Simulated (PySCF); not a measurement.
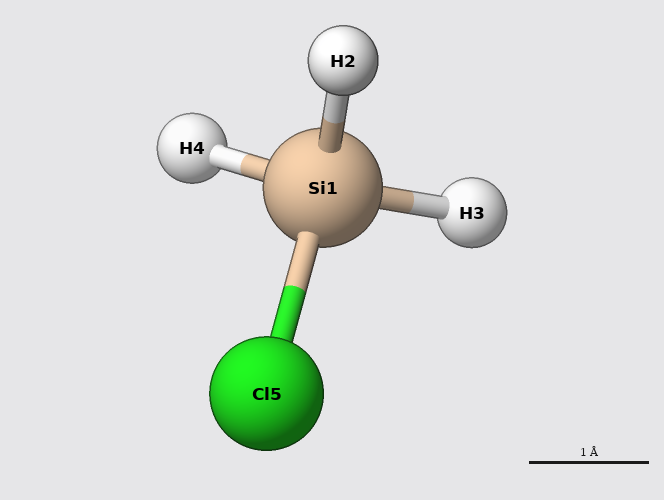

The computed structure is the end point of a PBE0-D4/def2-TZVP optimisation. No frequency run is at hand to confirm it as a minimum.

Which atoms are bonded, and how long are the bonds?

```json
{"bond": "Si1–H2", "length (Å)": "1.481"}
{"bond": "Si1–H3", "length (Å)": "1.481"}
{"bond": "Si1–H4", "length (Å)": "1.481"}
{"bond": "Si1–Cl5", "length (Å)": "2.053"}
```

A run of the PBE0-D4/def2-TZVP relaxation behind this (5 atoms in its input) took 12 s of wall time on 4 threads of Arm Neoverse V1. The host was shared with other jobs, which can slow a run.
